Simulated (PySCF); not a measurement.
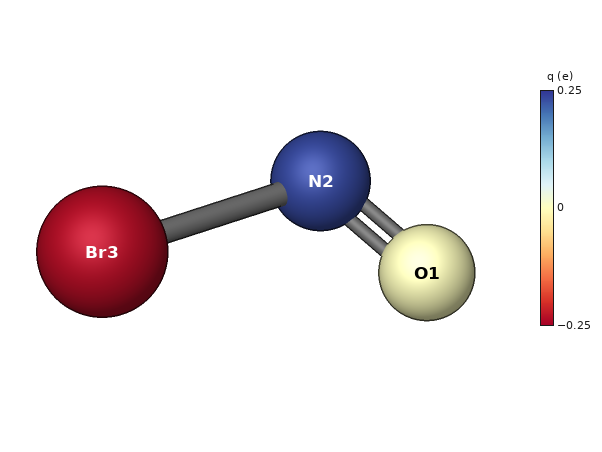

Atoms are coloured by their IAO charges. Computed geometry: PBE0-D3(BJ)/def2-SVP optimisation. No frequency run is at hand to confirm it as a minimum. Level of theory: PBE0/pcSseg-1 in acetone (IEF-PCM) (PySCF 2.14.0).

Give the IAO charges atom by atom.

| atom | value (e) |
| --- | --- |
| O1 | 0.00 |
| N2 | 0.23 |
| Br3 | −0.23 |

The PBE0/pcSseg-1 NMR shielding run behind this (3 atoms in its input) needed 3.4 s on one thread of Arm Neoverse V1, with a peak memory of 0.34 GiB. The host was shared with other jobs.
